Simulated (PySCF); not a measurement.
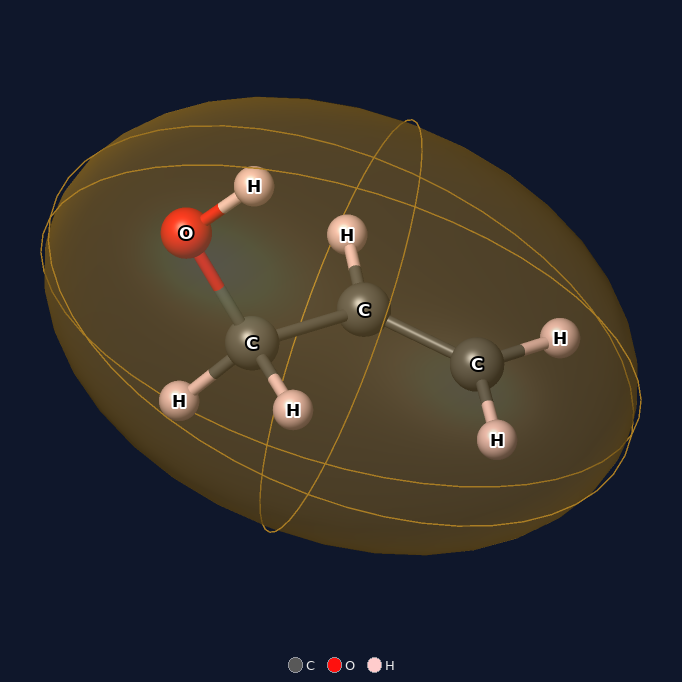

The ellipsoid shows the static dipole polarisability: its half-axes are proportional to the principal values. Geometry: a frame of a GFN2-xTB molecular-dynamics simulation, not a minimum. Method: PBE0/def2-SVPD (PySCF 2.14.0).

Question. Give the principal values, the mean and the anisotropy.

Answer. Principal values 35.9, 40.0, 55.3 bohr³; mean 43.7 bohr³ (6.48 Å³); anisotropy 17.7 bohr³, so the longest axis is 1.54 times the shortest.

Timing: the TDDFT PBE0/def2-SVPD run behind this (10 atoms in its input) took 18 s on one thread (processor not recorded).
